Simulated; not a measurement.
# 1T-TaS2 bilayer (AA) in a perpendicular field, part 3 of 3

Wanted: the out-of-plane response of the 1T-TaS2 bilayer (AA). A positive field points along +c.

Plane-wave DFT, r2SCAN-D4, built-in PAW.

So far. Step 7 (Single point, field -0.3 V/Å): The dipole is -0.178 e·Å. Step 8 (Response, atoms held): The induced dipole is that of a conductor 10.90 Å thick.

**9. Varying the input: scf.lower_state_search = "off"**

This step: plane-wave DFT, r2SCAN-D4, built-in PAW.

A run with a changed input: it repeats the earlier run at 0.1 V/Å with scf.lower_state_search to off.

input.yaml reads:

```yaml
crystal:
  lattice:
    - [3.3751814187, 0.0, 0.0]
    - [-1.6875907093, 2.9229928509, 0.0]
    - [0.0, 0.0, 27.054295368]
  atoms:
    - { symbol: S, position: [0.6666666667, 0.3333333333, 0.3326643654] }
    - { symbol: Ta, position: [0.0, 0.0, 0.3886924687] }
    - { symbol: S, position: [0.3333333333, 0.6666666667, 0.4445798765] }
    - { symbol: S, position: [0.6666666667, 0.3333333333, 0.5554201235] }
    - { symbol: Ta, position: [0.0, 0.0, 0.6113075313] }
    - { symbol: S, position: [0.3333333333, 0.6666666667, 0.6673356346] }
kpoints:
  mp_grid: { grid: [18, 18, 1] }
  band_path:
    path: [[0, 0, 0], [0.5, 0, 0], [0.33333333, 0.33333333, 0], [0, 0, 0]]
    npoints: 16
hamiltonian:
  xc: r2scan
  dispersion: d4
scf:
  occupations: { method: fermi_dirac, width: 0.05 }
  convergence: { dr2_threshold: 1.0e-10 }
  lower_state_search: "off"
efield:
  axis: 3
  dipole_correction: true
  ramp_position: 0.9538
  ramp_width: 0.0924
  amplitude: 0.1
output:
  write_potential: true
  write_density: true
  volumetric_format: npy
```

Run with:

```
$ dft run input.yaml --threads 4 --pin off --max-ram 12288MiB --backend cpu --events-out ev --progress --plain --runs-dir out
```

Numbers of over 12 decimals in the logs are rounded to 6 here.

The program printed:

```text
[...]
Crystal: 6 atoms, lattice volume = 266.908 Å³
Basis set: ecut = 500 eV, 6771 PW (Γ), exchange–correlation on 100×100×800 points (64 copies of the dense FFT grid, shifted against one another)
Bands: 31, of which v1, the nominal top of the filled ones, is band 25 counted from 1 (24 counted from 0)
Symmetry: 6 space group operations
k-points: 37 of 324 (time reversal used)
[...]
SCF iter   1: F=-23509.910879 eV  HF=-23519.541837 eV  |F-HF|=9.63e0  |Δ(HF+E_count)|=         —  Δρ=9.01e-3  dr2=6.75e0  dr2_τ=1.07e-1  ethr=1.77e-3  p=0.000 e·Å  D=7.42e-15 V/Å  ΔV_dip=-0.00 eV  dr2_dipole=3.04e0  V_vac-E_F(+/−)=6.56/4.18 eV  ⟨swp⟩=8.9  Hψ=6444  notcnv=0  defer=6
[...]
SCF iter  10: F=-23519.474972 eV  HF=-23519.474972 eV  |F-HF|=2.22e-10  |Δ(HF+E_count)|=  3.93e-10  Δρ=7.49e-8  dr2=2.66e-11  dr2_τ=7.76e-13  ethr=1.00e-12  p=0.059 e·Å  D=4.03e-2 V/Å  ΔV_dip=-1.09 eV  dr2_dipole=5.75e-15  V_vac-E_F(+/−)=5.77/4.48 eV  ⟨swp⟩=8.7  Hψ=3651  notcnv=0
SCF 1 converged in 10 iterations: F = -23519.474972 eV  dr2 = 2.66e-11
[...]
SCF converged after 10 iterations
Free energy (F): -23519.474972 eV
[...]
Internal energy: -23519.450306 eV  (E = F + TS)
E sigma→0 (E₀):  -23519.462639 eV
Entropy (-TS):   -0.024666 eV (-4.111 meV/atom)
Fermi energy:    1.619288 eV
Dipole field:    D = 0.040282 V/Å  (p = 0.059417 e·Å, saw-weighted, corrected)
Work function:   not extracted (applied field tilts the vacuum); planar V_es + V_field profile in the machine report
[...]
--- Band table (eV; the first three rows and the last of 37) ---
  k-point 0: bands = [... 21 lower, 0.5446, 0.6063, 0.6063, 1.6652, 1.6652, 1.6771, 1.6771, 1.9787, ... 2 higher]
  k-point 1: bands = [... 21 lower, 0.2066, 0.3379, 0.4023, 1.7480, 1.7625, 1.8854, 1.9004, 2.1038, ... 2 higher]
  k-point 2: bands = [... 21 lower, -0.4152, -0.0392, 0.0294, 1.6700, 1.7449, 2.3095, 2.3180, 2.4253, ... 2 higher]
  k-point 36: bands = [... 21 lower, -2.2613, -2.2486, -2.0068, 2.9916, 3.0205, 3.1859, 3.1870, 3.4858, ... 2 higher]
```

Wall time 17 s (4 threads of Intel Xeon Platinum 8488C (Sapphire Rapids), shared host); peak memory 1.3 GiB; 67 s of CPU time.

Numbers from this step:

```
energy at zero smearing : -23519.4626 eV
dipole along the normal : 0.05942 e·Å
```

The electronic bands at the labelled points (eV, zero at the Fermi level):

```
point  band 21  band 22  band 23  band 24  band 25  band 26  band 27  band 28
    Γ    -1.07    -1.07    -1.01    -1.01     0.05     0.05     0.06     0.06
    M    -3.41    -2.87    -2.38    -2.26    -1.17    -0.97     2.47     2.47
    K    -3.89    -3.88    -3.87    -3.63     1.37     1.40     1.57     1.57
    Γ    -1.07    -1.07    -1.01    -1.01     0.05     0.05     0.06     0.06
```

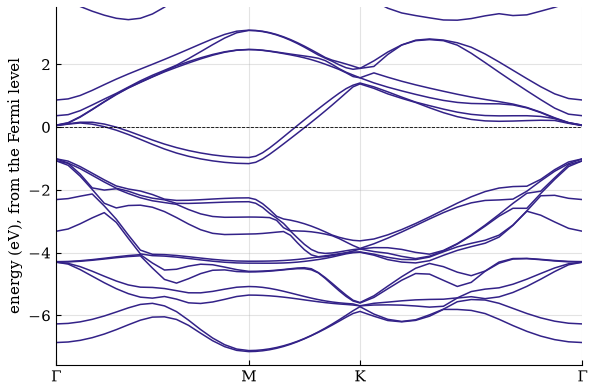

Electronic bands along the path.

```
                     quantity  this run  earlier run  difference
dipole along the normal (e·Å)   0.05942      0.05942           0
```

The dipole moves by under 0.5 % or 5e-5 e·Å.

Of the bands kept, 2 cross the Fermi level on this path.

**10. A changed input: crystal.symmetry = {"detect": false}**

Another changed input: it repeats the earlier run at 0.1 V/Å with crystal.symmetry to detect: false.

Changes to input.yaml since step 9:

```diff
@@ -12,2 +12,3 @@
     - { symbol: S, position: [0.3333333333, 0.6666666667, 0.6673356346] }
+  symmetry: { detect: false }
 kpoints:
@@ -23,3 +24,2 @@
   convergence: { dr2_threshold: 1.0e-10 }
-  lower_state_search: "off"
 efield:
```

The program printed:

```text
[...]
Crystal: 6 atoms, lattice volume = 266.908 Å³
Basis set: ecut = 500 eV, 6771 PW (Γ), exchange–correlation on 100×100×800 points (64 copies of the dense FFT grid, shifted against one another)
Bands: 31, of which v1, the nominal top of the filled ones, is band 25 counted from 1 (24 counted from 0)
Symmetry: 1 space group operations
k-points: 164 of 324 (time reversal used)
[...]
SCF iter   1: F=—  HF=-23519.541960 eV  |F-HF|=—  |Δ(HF+E_count)|=         —  Δρ=9.01e-3  dr2=6.75e0  dr2_τ=1.07e-1  ethr=1.77e-3  p=0.000 e·Å  D=3.99e-14 V/Å  ΔV_dip=-0.00 eV  dr2_dipole=3.04e0  V_vac-E_F(+/−)=6.56/4.18 eV  ⟨swp⟩=9.0  Hψ=28319  notcnv=0  defer=23
[...]
SCF iter  10: F=-23519.474972 eV  HF=-23519.474972 eV  |F-HF|=2.76e-10  |Δ(HF+E_count)|=  3.57e-10  Δρ=7.57e-8  dr2=2.78e-11  dr2_τ=8.09e-13  ethr=1.00e-12  p=0.059 e·Å  D=4.03e-2 V/Å  ΔV_dip=-1.09 eV  dr2_dipole=4.80e-14  V_vac-E_F(+/−)=5.77/4.48 eV  ⟨swp⟩=8.6  Hψ=15942  notcnv=0
SCF 1 converged in 10 iterations: F = -23519.474972 eV  dr2 = 2.78e-11
[...]
SCF converged after 10 iterations
Free energy (F): -23519.474972 eV
[...]
Internal energy: -23519.450306 eV  (E = F + TS)
E sigma→0 (E₀):  -23519.462639 eV
Entropy (-TS):   -0.024666 eV (-4.111 meV/atom)
Fermi energy:    1.619288 eV
Dipole field:    D = 0.040282 V/Å  (p = 0.059416 e·Å, saw-weighted, corrected)
Work function:   not extracted (applied field tilts the vacuum); planar V_es + V_field profile in the machine report
[...]
--- Band table (eV; the first three rows and the last of 164) ---
  k-point 0: bands = [... 21 lower, 0.5446, 0.6063, 0.6063, 1.6652, 1.6652, 1.6771, 1.6771, 1.9787, ... 2 higher]
  k-point 1: bands = [... 21 lower, 0.2066, 0.3379, 0.4023, 1.7480, 1.7625, 1.8854, 1.9004, 2.1038, ... 2 higher]
  k-point 2: bands = [... 21 lower, -0.4152, -0.0392, 0.0294, 1.6700, 1.7449, 2.3095, 2.3180, 2.4253, ... 2 higher]
  k-point 163: bands = [... 21 lower, -1.2482, -0.7602, -0.6371, 0.4533, 0.6470, 4.0857, 4.0895, 4.6949, ... 2 higher]
```

It took 56 s on 4 threads; peak memory 2.4 GiB.

The electronic bands at the labelled points (eV, zero at the Fermi level):

(Unchanged from step 9.)

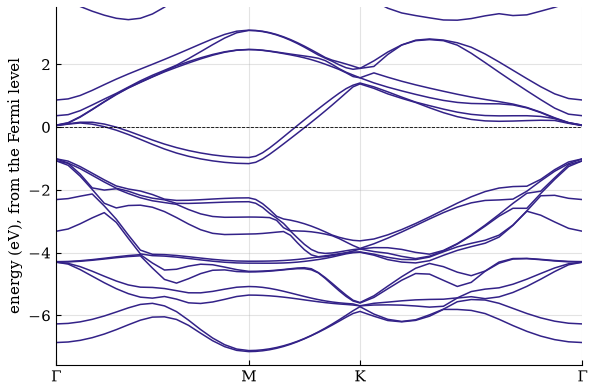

Electronic bands along the path.

```
                     quantity  this run  earlier run  difference
dipole along the normal (e·Å)   0.05942      0.05942     -2.4e-7
```

The dipole moves by under 0.5 % or 5e-5 e·Å.

Of the bands kept, 2 cross the Fermi level on this path.

**11. Summary of results**

| Item | Value |
| --- | --- |
| gap without field | none |
| work function, upper face | 5.16 eV |
| equivalent conductor thickness, atoms held | 10.9 Å |

The induced dipole equals that of a perfect conductor 10.90 Å thick, while the outer atoms lie 9.05 Å apart. There is no gap over 0.03 eV, with or without the field. The first relaxation ran with spin and lost its moment, and the later runs have none; other magnetic states were not tried. Spin-orbit coupling is left out, which matters for the bands of elements this heavy.

[Logs are printed without paths, hosts, clocks, repeated set-up lines and the standing remarks that a program may print on its own settings, such as how far it seeks lower states.]

[Hosts, paths, dates, database ids (printed as entryN), source tags and the programs' standing remarks are cut or masked in the printed files.]

[Maps of the electrostatic potential energy from the program leave out the sawtooth potential of an applied field or a dipole correction, so their vacuum need not be flat; planar profiles and work functions include it.]
